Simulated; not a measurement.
Ge₂H₇SF: several calculations on one system

## 1. Relaxation

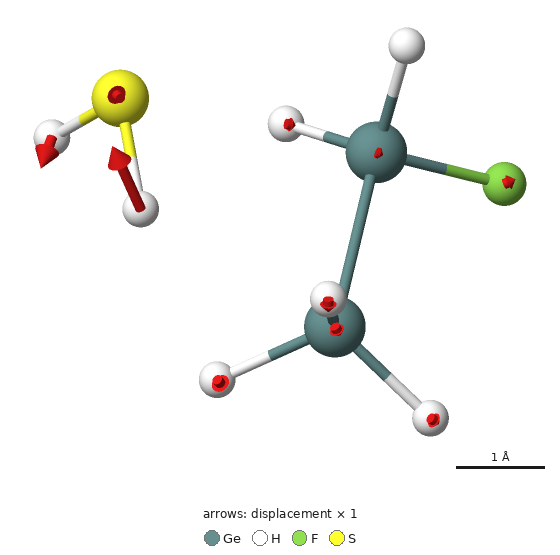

A relaxation of Ge2H7SF. The starting structure is drawn; red arrows show the displacements, at their true length. The two geometries are superimposed by the best rigid fit.

Style: ball-and-stick. Shown at a tilt.

The run was meant to prepare an end point of a later path (reaction) calculation, from a guessed geometry; whether the relaxed structure still is that end point isn't judged here.

The calculation used RKS BHLYP/def2-SVP.

Input
```yaml
crystal:
  periodic: [false, false, false]
  atoms:
    - { symbol: Ge, position_ang: [0.268138, -0.04159, 0.075134] }
    - { symbol: Ge, position_ang: [0.101617, -0.119316, 2.475633] }
    - { symbol: H, position_ang: [-0.81055, -1.266992, 2.926314] }
    - { symbol: H, position_ang: [1.484358, -0.327182, 3.097917] }
    - { symbol: H, position_ang: [-0.490068, 1.185918, 3.019872] }
    - { symbol: F, position_ang: [1.959132, -0.319149, -0.27454] }
    - { symbol: H, position_ang: [-0.039619, 1.324993, -0.532478] }
    - { symbol: H, position_ang: [-0.464525, -1.17271, -0.646203] }
    - { symbol: S, position_ang: [-3.067214, 0.421321, 0.832065] }
    - { symbol: H, position_ang: [-3.354422, -0.886529, 0.774708] }
    - { symbol: H, position_ang: [-2.596146, 0.328436, 2.118179] }
basis:
  gaussian: { orbitals: def2-SVP }
hamiltonian:
  xc: { name: BHLYP }
relax:
  f_tol: 0.03
  max_steps: 50
output:
  orbitals: {}
```

Run as
```bash
dft run input.yaml --threads 4 --pin off --max-ram 5120MiB --backend cpu --events-out ev --progress --plain --runs-dir out
```

Question: Which element moves most?

Answer: Hydrogen: up to 0.93 Å, against 0.26 Å for sulfur.

Question: What did the optimiser do to the structure, and how much energy did it gain?

Answer: Over 18 accepted moves (20 points after the start) the energy falls by 2.21 kcal/mol. The largest force component goes from 0.79 to 0.022 eV/Å. The line search rejected the trial steps at points 11, 12 of the run, counted from 0. The forces were under the threshold at step 8 (counted from 0), but the run went on from there. H11 moves most after the best rigid fit: 0.93 Å. Largest moves by element: H 0.93 Å, S 0.26 Å, Ge 0.16 Å, F 0.14 Å. Some distances before and after: Ge1–S9 3.451 → 3.549 Å, S9–H11 1.373 → 1.341 Å, Ge1–Ge2 2.408 → 2.432 Å.

Limits of the set-up: the start holds two separate molecules, 2.4 Å apart at their closest, whose relative position is a soft coordinate and is computed without a dispersion correction.

## 2. Relaxation

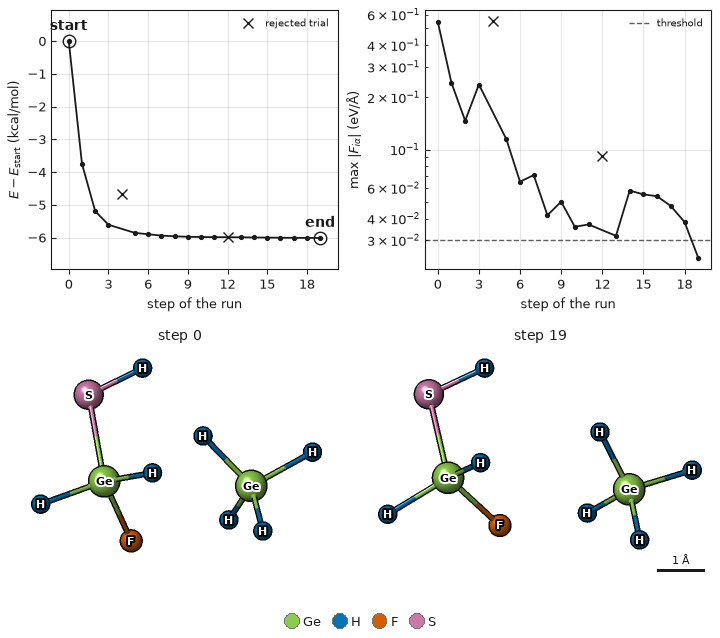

First and last geometry of a relaxation of Ge2H7SF, with the history of the run. The picture is a ball-and-stick view, seen at a tilt.

The run was meant to prepare an end point of a later path (reaction) calculation, from a guessed geometry; whether the relaxed structure still is that end point isn't judged here.

Computed with RKS BHLYP/def2-SVP. (no spin polarisation; force threshold 0.03 eV/Å; at most 50 steps)

Question: What do the curves and the structures tell?

Answer: It converged. The atom that moves furthest after the best rigid fit is an H atom (0.82 Å). By element the largest moves are H 0.82 Å, F 0.52 Å, S 0.46 Å, Ge 0.44 Å. Near-neighbour distances that change, for instance: Ge–S 2.236 → 2.203 Å, Ge–H 1.545 → 1.532 Å. Among the angles between lasting bonds that change: F–Ge–H 104.1° → 106.4°. Among other motions, groups turn about Ge–S by about 25°. After 17 accepted moves (19 points after the start) the energy has fallen by 6.01 kcal/mol. Largest force component: 0.55 eV/Å at the start, 0.024 eV/Å at the end. The line search rejected the trial steps at points 4, 12 of the run, counted from 0.

```
step  E − E(0), kcal/mol  largest force component, eV/Å      note
   0                0.00                         0.5474          
   1               -3.75                         0.2427          
   2               -5.19                         0.1466          
   3               -5.60                         0.2373          
   4               -4.65                         0.5486  rejected
   5               -5.85                         0.1150          
   6               -5.89                         0.0652          
   7               -5.94                         0.0712          
   8               -5.96                         0.0418          
   9               -5.97                         0.0500          
  10               -5.98                         0.0358          
  11               -5.98                         0.0370          
  12               -5.98                         0.0921  rejected
  13               -5.99                         0.0318          
  14               -5.99                         0.0580          
  15               -6.00                         0.0551          
  16               -6.00                         0.0538          
  17               -6.00                         0.0472          
  18               -6.01                         0.0382          
  19               -6.01                         0.0238
```

## 3. Path

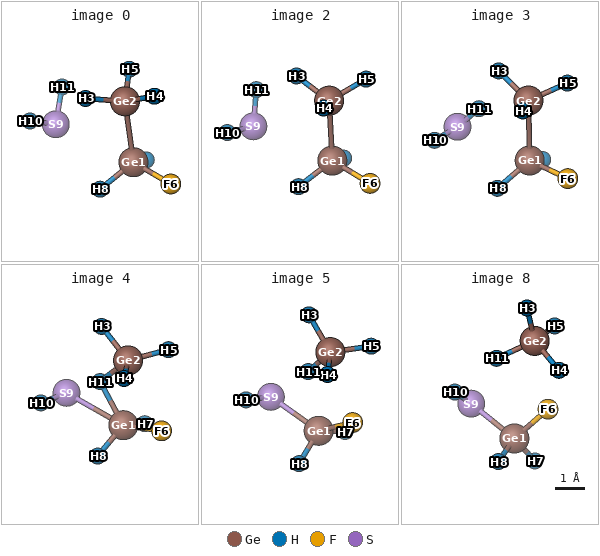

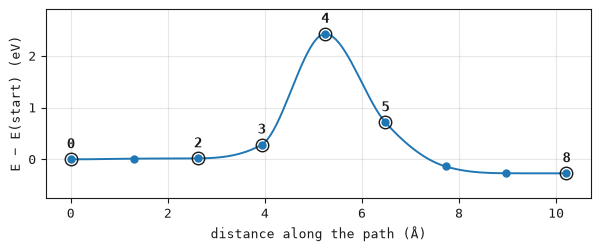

A nudged-elastic-band calculation for Ge$_{2}$H$_{7}$SF, made up at the start of Ge$_{2}$H$_{5}$F and H2S. Images are numbered from 0 (start) to 8 (end). The picture is a ball-and-stick view, seen from a free direction.

The calculation used RKS BHLYP/def2-SVP. Set-up: 7 movable images; climbing image; force threshold 0.05 eV/Å; iteration limit 60; starting path through a guess of the saddle point.

Read off the barrier and say what moves.

Answer. Breaking: Ge1–Ge2 (2.43 → 2.75 at the top → 4.44 Å), S9–H11 (1.34 → 1.84 at the top → 3.78 Å). Forming: Ge1–S9 (3.55 → 2.62 at the top → 2.20 Å), Ge2–H11 (3.72 → 1.86 at the top → 1.53 Å). The highest point, image 4, lies 2.43 eV above the start and 2.70 eV above the end; the end is at −0.27 eV relative to the start. The band converged in 22 iterations, with a climbing image at the top. At the top, the vibrational analysis gives one imaginary mode (1215i cm⁻¹), as a transition state must have.

Limits of the set-up: the start holds two separate molecules, 3.1 Å apart at their closest, whose relative position is a soft coordinate and is computed without a dispersion correction.

The run took 9.2 min on 4 threads of Intel(R) Xeon(R) Platinum 8259CL CPU @ 2.50GHz (Skylake/Cascade Lake), with other jobs on the host, peak memory 0.43 GiB.
